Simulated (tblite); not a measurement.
**Frequency calculation of C3H5CuFO (charge +1)**

- system: C3H5CuFO, charge +1
- method: GFN2-xTB harmonic vibrations, gas phase (tblite 0.8.0)

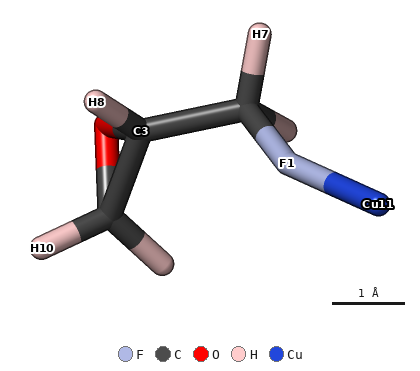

The structure as given in the input (stick view, seen at a tilt; atoms are numbered from 1 in the order of the input). Sticks mark near contacts.

Input file:
```
{"job": {"kind": "ir", "xc": "GFN2-xTB", "basis": "xTB"}, "charge": 1, "multiplicity": 1}
F      1.825762    -0.964480    -0.522962
C      1.171560     0.267592    -0.122038
C     -0.135097    -0.035770     0.568090
C     -1.346173    -0.292013    -0.225898
O     -1.113466     0.934338     0.394427
H      1.012444     0.832986    -1.042257
H      1.884963     0.767991     0.534286
H     -0.054986    -0.455750     1.566769
H     -1.286486    -0.293763    -1.308164
H     -2.137182    -0.896752     0.200452
Cu     3.240261    -2.221321    -1.123846
```

The first line tells a small driver script what to run in tblite; the rest is the geometry in Å.

Machine: 1 CPU thread, shared host.

Launch command:
```bash
OMP_NUM_THREADS=1 python <driver script> task.json out
```

The program's output:
```
mode    cm-1     km/mol
  1      25.4      0.06
  2      34.9      1.04
  3      73.6     14.04
  4     180.2      9.91
  5     249.7     36.66
  6     385.1      2.66
  7     482.0     18.93
  8     816.7    218.84
  9     864.7      4.51
 10     875.7      6.47
 11     990.6      4.91
 12    1014.7     28.55
 13    1050.6      4.13
 14    1096.8      0.40
 15    1106.2      8.45
 16    1116.5      5.43
 17    1148.1     22.33
 18    1243.3     18.08
 19    1264.8      1.11
 20    1377.4     17.69
 21    1398.4      8.95
 22    1478.4     13.03
 23    2981.4      0.73
 24    2993.7      1.75
 25    3017.0      5.29
 26    3041.6     11.94
 27    3058.5      6.37
ZPE 199.571  H(298)-E 221.621  G(298)-E 112.479 kJ/mol  S 366.06 J/(mol K)
```

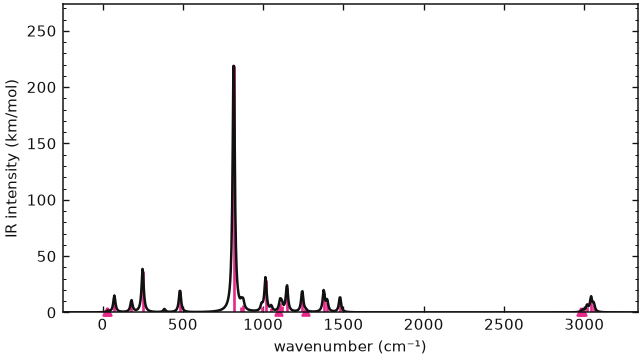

Harmonic infrared spectrum, unscaled: sticks (degenerate modes added up, dark ones marked on the axis) with a Lorentzian envelope of 16 cm⁻¹ full width, scaled to the tallest stick. 27 modes from 25 to 3058 cm⁻¹, none imaginary. The strongest line is at 817 cm⁻¹ (219 km/mol).

Results in brief:

| quantity | value |
| --- | --- |
| outcome | converged |
| total energy | −575.9692 eV |
| zero-point energy | 47.6990 kcal/mol |
| peak memory | 0.36 GiB |

The GFN2-xTB harmonic vibrations run behind this (11 atoms in its input) needed 0.21 s (wall time) on one thread of Arm Neoverse V2. The machine was shared, so the time is rough.
